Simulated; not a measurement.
## Geometry relaxation, with input and output: C₂H₄BCl

System: C₂H₄BCl, SMILES C=CBCl.
Method: HF/3-21G, RHF.

The geometry comes from this level: PBE0-D4/def2-TZVP. Figures and captions count atoms from 1; the log counts them from 0 in places.

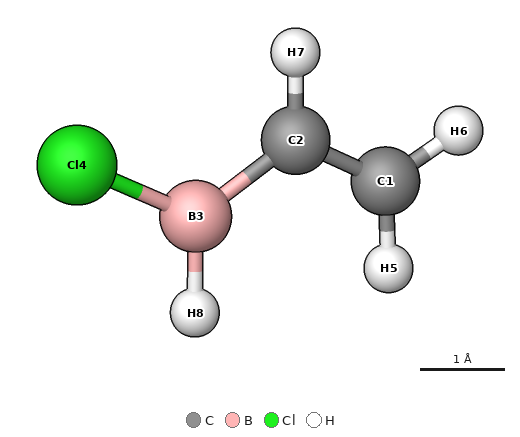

**Figure 1.** The input geometry (ball-and-stick view, seen at a tilt; atoms are numbered from 1 in the order of the input).

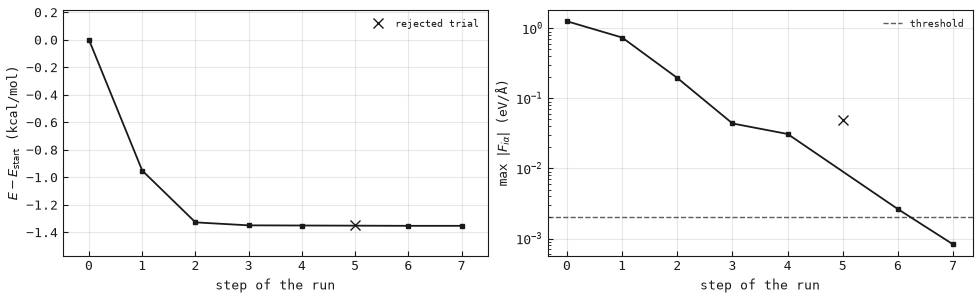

**Figure 2.** Progress of the relaxation, step by step (the first geometry is step 0 here and step 1 in the log).

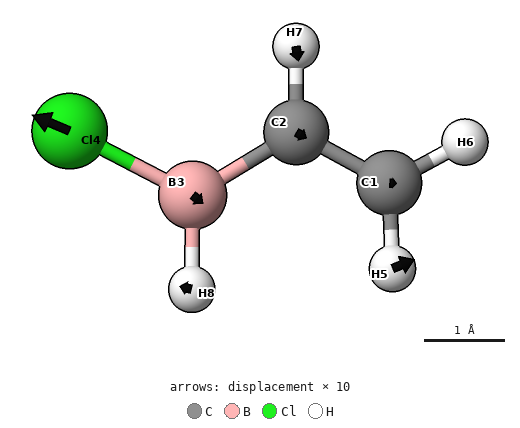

**Figure 3.** The starting structure with the displacements as black arrows, magnified 10 times (ball-and-stick view, seen on its broad side). The two geometries are laid on each other by the best rigid fit. Cl4 moves most after the best rigid fit: 0.053 Å. By element the largest moves are Cl 0.053 Å, H 0.031 Å, B 0.018 Å, C 0.016 Å. Among the contacts that change: B3–Cl4 1.750 → 1.820 Å, B3–H8 1.194 → 1.179 Å, C1–H5 1.086 → 1.074 Å, C2–H7 1.088 → 1.076 Å. The energy falls by 1.35 kcal/mol in 7 geometry steps. The largest force component goes from 1.3 to 0.00082 eV/Å. The line search rejected the trial step at point 5 (counted from 0) and went back. (Atoms are counted from 1 in the order of the input.)

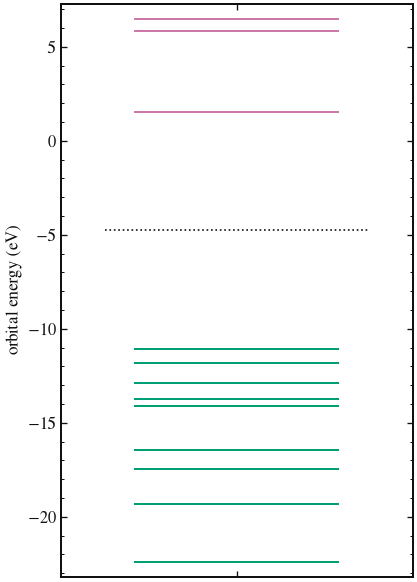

**Figure 4.** Orbital energies near the frontier; the dotted line parts filled from empty levels, and levels within 0.02 eV of each other stand side by side. Highest filled −11.09 eV, lowest empty 1.56 eV, 12.65 eV apart.

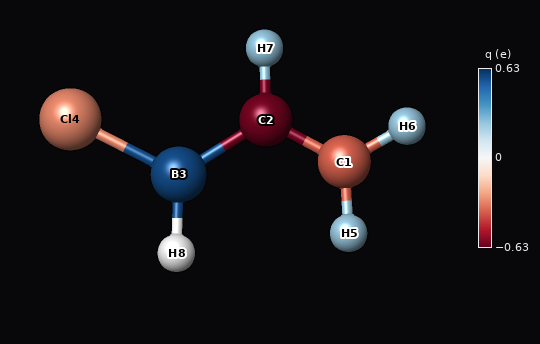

**Figure 5.** Mulliken charges, as the colour of each atom (ball-and-stick view, seen at a tilt; atoms are numbered from 1 in the order of the input; Mulliken charges depend strongly on the basis). By element: C −0.60 to −0.37, B +0.56, Cl −0.30 and H 0.00 to +0.24 e.

These pictures come from the run below.

The input:
```yaml
basis:
  gaussian:
    orbitals: 3-21G.json
crystal:
  periodic: [false, false, false]
  atoms:
    - symbol: C
      position_ang: [0.357400, 1.219900, -0.260000]
    - symbol: C
      position_ang: [0.353800, 0.057700, 0.401100]
    - symbol: B
      position_ang: [-0.528600, -1.094400, -0.086400]
    - symbol: Cl
      position_ang: [-0.555100, -2.627600, 0.756600]
    - symbol: H
      position_ang: [-0.259700, 1.360400, -1.142800]
    - symbol: H
      position_ang: [0.965100, 2.067000, 0.044900]
    - symbol: H
      position_ang: [0.984000, -0.048700, 1.281300]
    - symbol: H
      position_ang: [-1.225000, -0.991500, -1.050400]
hamiltonian:
  xc: hf
relax:
  f_tol: 0.002
output:
  orbitals: {seedname: orbitals}
```

Launched with:
```bash
dft run in.yaml --threads 1 --pin off --max-ram 3480MiB --events-out events.jsonl --progress --plain --runs-dir runs
```

Output:
```
The last accepted step is kept in runs//last_step.txt (removed where the run ends without a failure and the disk answers)
Functional definition: HF
  name "HF"
  exchange = exact_x
  correlation = 0
662 factors; integrals over basis functions are off by at most 4.8e-4 eV
mean field evaluation 1: about -15223.0260 eV, gradient 2.0e1 eV
mean field evaluation 2: about -15223.1990 eV, gradient 2.0e1 eV
mean field evaluation 4: about -15224.4811 eV, gradient 1.9e0 eV
mean field evaluation 8: about -15224.4943 eV, gradient 1.1e-1 eV
mean field -15224.49436819 eV, -559.4898484981 hartree, gradient 2.9e-5 eV, S^2 0.000000; 0 other end points of the search recorded, 0 dependent functions left out
the calculation of the forces begins
reference -15224.49436819 eV, -559.4898484981 hartree; 19, 19 occupied and 29, 29 virtual orbitals, 662 factors
relax step   1: F+E_penalty+E_count = -15224.49436819 eV  Δ(F+E_penalty+E_count) = +0.000e0 eV  max|allowed force component| = 1.259e0 eV/Å  Δτ_max = 0.0000 Å  (34 SCF iters, accepted)
these checks for a lower state are left out or cut short: starts, cluster_reference, orbital_swaps, neighbouring_geometries, increment
662 factors; integrals over basis functions are off by at most 4.8e-4 eV
mean field evaluation 16: about -15224.5356 eV, gradient 1.4e-3 eV
mean field -15224.53559402 eV, -559.4913635192 hartree, gradient 1.9e-5 eV, S^2 0.000000; 0 other end points of the search recorded, 0 dependent functions left out
the calculation of the forces begins
reference -15224.53559402 eV, -559.4913635192 hartree; 19, 19 occupied and 29, 29 virtual orbitals, 662 factors
relax step   2: F+E_penalty+E_count = -15224.53559402 eV  Δ(F+E_penalty+E_count) = -4.123e-2 eV  max|allowed force component| = 7.379e-1 eV/Å  Δτ_max = 0.0312 Å  (35 SCF iters, accepted)
these checks for a lower state are left out or cut short: starts, cluster_reference, orbital_swaps, neighbouring_geometries, increment
662 factors; integrals over basis functions are off by at most 4.8e-4 eV
mean field -15224.55191714 eV, -559.4919633831 hartree, gradient 1.9e-5 eV, S^2 0.000000; 0 other end points of the search recorded, 0 dependent functions left out
the calculation of the forces begins
reference -15224.55191714 eV, -559.4919633831 hartree; 19, 19 occupied and 29, 29 virtual orbitals, 662 factors
relax step   3: F+E_penalty+E_count = -15224.55191714 eV  Δ(F+E_penalty+E_count) = -1.632e-2 eV  max|allowed force component| = 1.954e-1 eV/Å  Δτ_max = 0.0225 Å  (35 SCF iters, accepted)
these checks for a lower state are left out or cut short: starts, cluster_reference, orbital_swaps, neighbouring_geometries, increment
662 factors; integrals over basis functions are off by at most 4.8e-4 eV
mean field evaluation 32: about -15224.3563 eV, gradient 3.1e-3 eV
mean field -15224.55286122 eV, -559.4919980772 hartree, gradient 1.9e-5 eV, S^2 0.000000; 0 other end points of the search recorded, 0 dependent functions left out
the calculation of the forces begins
reference -15224.55286122 eV, -559.4919980772 hartree; 19, 19 occupied and 29, 29 virtual orbitals, 662 factors
relax step   4: F+E_penalty+E_count = -15224.55286122 eV  Δ(F+E_penalty+E_count) = -9.441e-4 eV  max|allowed force component| = 4.384e-2 eV/Å  Δτ_max = 0.0095 Å  (36 SCF iters, accepted)
these checks for a lower state are left out or cut short: starts, cluster_reference, orbital_swaps, neighbouring_geometries, increment
662 factors; integrals over basis functions are off by at most 4.8e-4 eV
mean field -15224.55290920 eV, -559.4919998404 hartree, gradient 1.9e-5 eV, S^2 0.000000; 0 other end points of the search recorded, 0 dependent functions left out
the calculation of the forces begins
reference -15224.55290920 eV, -559.4919998404 hartree; 19, 19 occupied and 29, 29 virtual orbitals, 662 factors
relax step   5: F+E_penalty+E_count = -15224.55290920 eV  Δ(F+E_penalty+E_count) = -4.798e-5 eV  max|allowed force component| = 3.102e-2 eV/Å  Δτ_max = 0.0066 Å  (37 SCF iters, accepted)
these checks for a lower state are left out or cut short: starts, cluster_reference, orbital_swaps, neighbouring_geometries, increment
662 factors; integrals over basis functions are off by at most 4.8e-4 eV
mean field -15224.55280038 eV, -559.4919958414 hartree, gradient 1.9e-5 eV, S^2 0.000000; 0 other end points of the search recorded, 0 dependent functions left out
the calculation of the forces begins
reference -15224.55280038 eV, -559.4919958414 hartree; 19, 19 occupied and 29, 29 virtual orbitals, 662 factors
relax step   6: F+E_penalty+E_count = -15224.55280038 eV  Δ(F+E_penalty+E_count) = +1.088e-4 eV  max|allowed force component| = 4.902e-2 eV/Å  Δτ_max = 0.0066 Å  (37 SCF iters, rejected (line search))
these checks for a lower state are left out or cut short: starts, cluster_reference, orbital_swaps, neighbouring_geometries, increment
662 factors; integrals over basis functions are off by at most 4.8e-4 eV
mean field evaluation 64: about -15224.5530 eV, gradient 9.2e-5 eV
mean field -15224.55301099 eV, -559.4920035813 hartree, gradient 1.9e-5 eV, S^2 0.000000; 0 other end points of the search recorded, 0 dependent functions left out
the calculation of the forces begins
reference -15224.55301099 eV, -559.4920035813 hartree; 19, 19 occupied and 29, 29 virtual orbitals, 662 factors
relax step   7: F+E_penalty+E_count = -15224.55301099 eV  Δ(F+E_penalty+E_count) = -1.018e-4 eV  max|allowed force component| = 2.623e-3 eV/Å  Δτ_max = 0.0029 Å  (36 SCF iters, accepted)
these checks for a lower state are left out or cut short: starts, cluster_reference, orbital_swaps, neighbouring_geometries, increment
662 factors; integrals over basis functions are off by at most 4.8e-4 eV
mean field -15224.55301127 eV, -559.4920035914 hartree, gradient 1.9e-5 eV, S^2 0.000000; 0 other end points of the search recorded, 0 dependent functions left out
the calculation of the forces begins
reference -15224.55301127 eV, -559.4920035914 hartree; 19, 19 occupied and 29, 29 virtual orbitals, 662 factors
relax step   8: F+E_penalty+E_count = -15224.55301127 eV  Δ(F+E_penalty+E_count) = -2.761e-7 eV  max|allowed force component| = 8.243e-4 eV/Å  Δτ_max = 0.0003 Å  (36 SCF iters, accepted)
662 factors; integrals over basis functions are off by at most 4.8e-4 eV
mean field -15224.55301127 eV, -559.4920035914 hartree, gradient 1.9e-5 eV, S^2 0.000000; 1 other end points of the search recorded, 0 dependent functions left out
the calculation of the forces begins
reference -15224.55301127 eV, -559.4920035914 hartree; 19, 19 occupied and 29, 29 virtual orbitals, 662 factors
Total energy: -15224.55301127 eV, -559.4920035914 hartree
Atom 0 at     0.360294     1.229357    -0.261514 Å, force    -0.000136    -0.000486    -0.000095 eV/Å
Atom 1 at     0.353786     0.071257     0.393039 Å, force    -0.000173    -0.000026    -0.000824 eV/Å
Atom 2 at    -0.530513    -1.080376    -0.097000 Å, force     0.000550     0.000132     0.000103 eV/Å
Atom 3 at    -0.559002    -2.674946     0.779230 Å, force    -0.000072    -0.000121     0.000015 eV/Å
Atom 4 at    -0.243418     1.386308    -1.136355 Å, force    -0.000141     0.000143     0.000526 eV/Å
Atom 5 at     0.964533     2.062152     0.047334 Å, force     0.000337     0.000132    -0.000176 eV/Å
Atom 6 at     0.973918    -0.044049     1.265022 Å, force    -0.000370     0.000133     0.000366 eV/Å
Atom 7 at    -1.227698    -1.006903    -1.045456 Å, force     0.000006     0.000092     0.000086 eV/Å
Dipole moment:     0.137871     0.697966    -0.220483 e Å
```

Trajectory as extended XYZ (Å, eV, eV/Å), 8 frames, from step=1 to step=8:
```
8
Properties=species:S:1:pos:R:3:forces:R:3 step=1 energy=-15224.49437
C     0.3574    1.2199   -0.2600   -0.0390  -0.0586  -0.0163
C     0.3538    0.0577    0.4011    0.3170   0.5584   0.0913
B    -0.5286   -1.0944   -0.0864   -0.1645   1.1183  -0.8536
Cl   -0.5551   -2.6276    0.7566   -0.0701  -1.2590   0.6295
H    -0.2597    1.3604   -1.1428    0.2776   0.0166   0.3515
H     0.9651    2.0670    0.0449   -0.2637  -0.3534  -0.1407
H     0.9840   -0.0487    1.2813   -0.2474   0.0113  -0.3277
H    -1.2250   -0.9915   -1.0504    0.1900  -0.0335   0.2660
8
Properties=species:S:1:pos:R:3:forces:R:3 step=2 energy=-15224.53559
C     0.3575    1.2229   -0.2615   -0.0489  -0.0337  -0.0467
C     0.3552    0.0664    0.3977    0.1186   0.0680   0.1178
B    -0.5263   -1.0930   -0.0842   -0.0454   0.7379  -0.4820
Cl   -0.5664   -2.6566    0.7586   -0.0123  -0.6607   0.3624
H    -0.2521    1.3686   -1.1374    0.0650   0.0186   0.0741
H     0.9599    2.0624    0.0407   -0.0520  -0.0768  -0.0225
H     0.9802   -0.0395    1.2711   -0.0561  -0.0003  -0.0739
H    -1.2161   -0.9885   -1.0407    0.0310  -0.0530   0.0707
8
Properties=species:S:1:pos:R:3:forces:R:3 step=3 energy=-15224.55192
C     0.3588    1.2256   -0.2619   -0.0174   0.0247  -0.0191
C     0.3559    0.0706    0.3965   -0.0097  -0.0871   0.0224
B    -0.5286   -1.0841   -0.0926    0.0293   0.1954  -0.0681
Cl   -0.5648   -2.6747    0.7718   -0.0008  -0.1077   0.0594
H    -0.2469    1.3775   -1.1357   -0.0090   0.0041  -0.0177
H     0.9600    2.0612    0.0426    0.0220   0.0215   0.0094
H     0.9783   -0.0390    1.2675   -0.0030  -0.0112   0.0074
H    -1.2208   -0.9942   -1.0438   -0.0113  -0.0398   0.0063
8
Properties=species:S:1:pos:R:3:forces:R:3 step=4 energy=-15224.55286
C     0.3582    1.2288   -0.2605    0.0414  -0.0101  -0.0261
C     0.3553    0.0710    0.3947   -0.0438  -0.0075   0.0059
B    -0.5305   -1.0805   -0.0954    0.0273   0.0235  -0.0050
Cl   -0.5606   -2.6770    0.7761   -0.0015   0.0009   0.0031
H    -0.2444    1.3829   -1.1365   -0.0131   0.0029   0.0044
H     0.9644    2.0617    0.0439   -0.0098   0.0078   0.0134
H     0.9751   -0.0417    1.2671    0.0070  -0.0081  -0.0005
H    -1.2255   -1.0023   -1.0451   -0.0075  -0.0093   0.0048
8
Properties=species:S:1:pos:R:3:forces:R:3 step=5 energy=-15224.55291
C     0.3593    1.2291   -0.2609    0.0257   0.0177  -0.0218
C     0.3538    0.0712    0.3930   -0.0305  -0.0310   0.0091
B    -0.5312   -1.0800   -0.0972    0.0258   0.0153   0.0106
Cl   -0.5566   -2.6735    0.7800   -0.0097  -0.0105  -0.0036
H    -0.2435    1.3853   -1.1364   -0.0071   0.0015   0.0019
H     0.9649    2.0615    0.0461   -0.0033   0.0063   0.0083
H     0.9723   -0.0464    1.2655    0.0148   0.0126   0.0043
H    -1.2271   -1.0044   -1.0458   -0.0157  -0.0119  -0.0088
8
Properties=species:S:1:pos:R:3:forces:R:3 step=6 energy=-15224.55280 accepted=F
C     0.3626    1.2285   -0.2633   -0.0461   0.0131   0.0490
C     0.3548    0.0714    0.3938    0.0169   0.0023  -0.0377
B    -0.5291   -1.0804   -0.0975   -0.0168  -0.0185   0.0217
Cl   -0.5621   -2.6769    0.7787    0.0090   0.0272  -0.0106
H    -0.2448    1.3862   -1.1355    0.0178  -0.0097  -0.0100
H     0.9628    2.0637    0.0476    0.0129  -0.0147  -0.0136
H     0.9753   -0.0426    1.2657   -0.0053  -0.0043   0.0010
H    -1.2276   -1.0070   -1.0452    0.0117   0.0047   0.0002
8
Properties=species:S:1:pos:R:3:forces:R:3 step=7 energy=-15224.55301
C     0.3603    1.2293   -0.2616   -0.0001   0.0010  -0.0007
C     0.3537    0.0712    0.3930    0.0024   0.0026   0.0022
B    -0.5305   -1.0804   -0.0970   -0.0006  -0.0013   0.0003
Cl   -0.5587   -2.6750    0.7791   -0.0003   0.0001  -0.0004
H    -0.2434    1.3864   -1.1364   -0.0002  -0.0003  -0.0002
H     0.9647    2.0620    0.0473   -0.0001  -0.0004   0.0001
H     0.9737   -0.0439    1.2651   -0.0003  -0.0010  -0.0004
H    -1.2278   -1.0068   -1.0453   -0.0007  -0.0007  -0.0008
8
Properties=species:S:1:pos:R:3:forces:R:3 step=8 energy=-15224.55301
C     0.3603    1.2294   -0.2615   -0.0001  -0.0005  -0.0001
C     0.3538    0.0713    0.3930   -0.0002   0.0000  -0.0008
B    -0.5305   -1.0804   -0.0970    0.0006   0.0001   0.0001
Cl   -0.5590   -2.6749    0.7792   -0.0001  -0.0001   0.0000
H    -0.2434    1.3863   -1.1364   -0.0001   0.0001   0.0005
H     0.9645    2.0622    0.0473    0.0003   0.0001  -0.0002
H     0.9739   -0.0440    1.2650   -0.0004   0.0001   0.0004
H    -1.2277   -1.0069   -1.0455    0.0000   0.0001   0.0001
```

Key numbers:

```csv
quantity,value
outcome,converged
total energy,−559.492004 hartree
basis functions,48
largest force,0.001 eV/Å
SCF solution under orbital rotations,stable
HOMO,−11.09 eV
LUMO,1.56 eV
dipole moment,3.58 D
hardware,"1 thread of Arm Neoverse V2, 112 GiB of memory available, shared host"
wall time,6 s
peak memory,0.11 GiB
```
